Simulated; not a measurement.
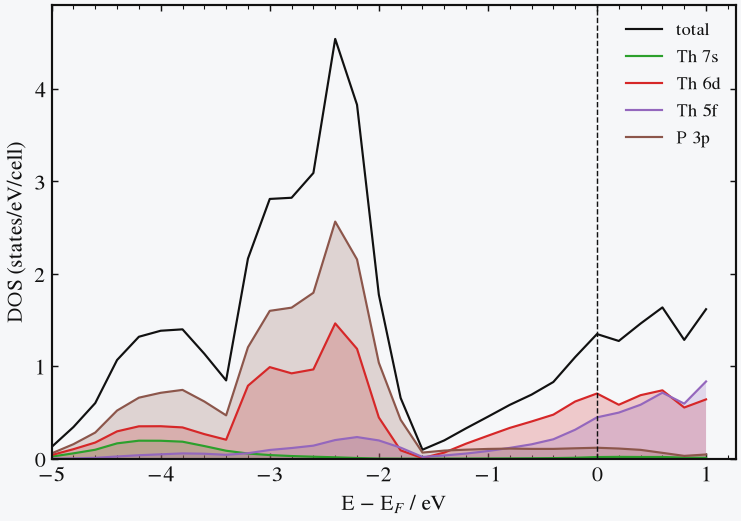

Density of states. Energies are counted from the Fermi level. The partial curves are projected on Löwdin-orthogonalised atomic shells.

Structure: ThP, space group Fm-3m (No. 225), 2 atoms in the cell.

Computed with an electronic-structure code: DFT, PBEsol, PAW with the program's default frozen-core files, scalar-relativistic, no spin polarisation, 11×11×11 k mesh, 420 eV cutoff, Fermi-Dirac smearing of 0.08 eV.

### Metal or insulator, and how many states lie at the Fermi level?

It is a metal. The density of states at the Fermi level is about 1.2 per eV and cell (mean within 0.25 eV), or 0.62 per atom.

### Which states dominate at the Fermi level?

By projected weight, the states within 0.3 eV of the Fermi level are Th 6d (55 %) and Th 5f (35 %).

Spin-orbit coupling is left out, which matters for Th.

Run time: a run of the calculation behind this (2 atoms in its input) took 11 s of wall time on one thread (processor not recorded). The program was a development build.
